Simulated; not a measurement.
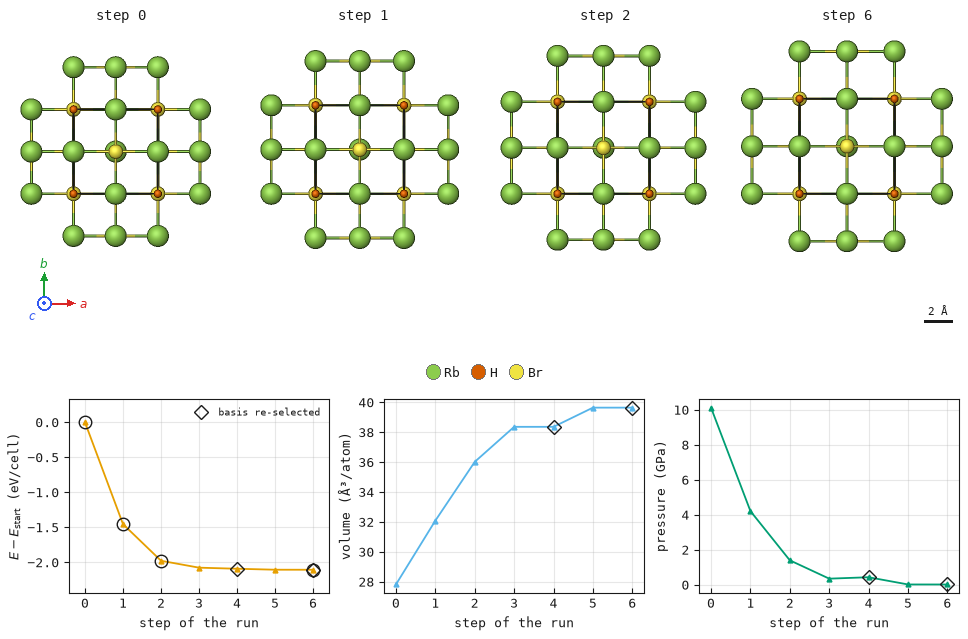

Frames of a relaxation of solid Rb3HBr4 (a generated structure, set up in Pm-3m) (coarse preliminary run), marked on the history of the run. The picture is a ball-and-stick view of the cell of the calculation, seen along the c axis.

Theory: DFT PBE, scalar-relativistic, plane waves, PAW. Settings: plane-wave cutoff 420 eV; k-point mesh 4 × 4 × 4; occupations gaussian; smearing width 0.1 eV; no spin polarisation; cell and atoms relaxed; force threshold 0.04 eV/Å; at most 70 steps.

Q: What happens along the run?

A: The energy falls by 2.104 eV per cell of the calculation in 4 accepted moves (6 points after the start). All forces vanish by symmetry, so only the cell relaxes. The pressure goes from 10.13 to 0.02 GPa. The SCF was repeated twice at an unchanged geometry on a basis and grid sized afresh for the cell, which shifted the energy by 15.3 meV per cell of the calculation at most. The atoms keep their places relative to the cell (all moves are under 0.005 Å). The drawn cell changes as follows: a = b = c 6.060 → 6.820 Å (+12.5 %); the volume changes by +42.5 %. Near-neighbour distances that change, for instance: Br–Rb 3.030 → 3.410 Å. The space group stays Pm-3m (No. 221). Energy changes below include the shifts from bases selected anew. From step 0 to 1: volume +15.3 %, energy −1.453 eV per cell of the calculation. From step 1 to 2: volume +12.3 %, energy −0.522 eV per cell of the calculation. From step 2 to 6: volume +10.1 %, energy −0.128 eV per cell of the calculation.

Time and hardware: the PBE cell relaxation behind this (8 atoms in its input) needed 48 s of wall time on one thread of Arm Neoverse V1, with a peak memory of 0.48 GiB. Command: `dft run input.yaml --threads 1 --pin off --max-ram 2048MiB --backend cpu --events-out ev --progress --plain --runs-dir out`. The host was shared with other jobs. The program was a development build.
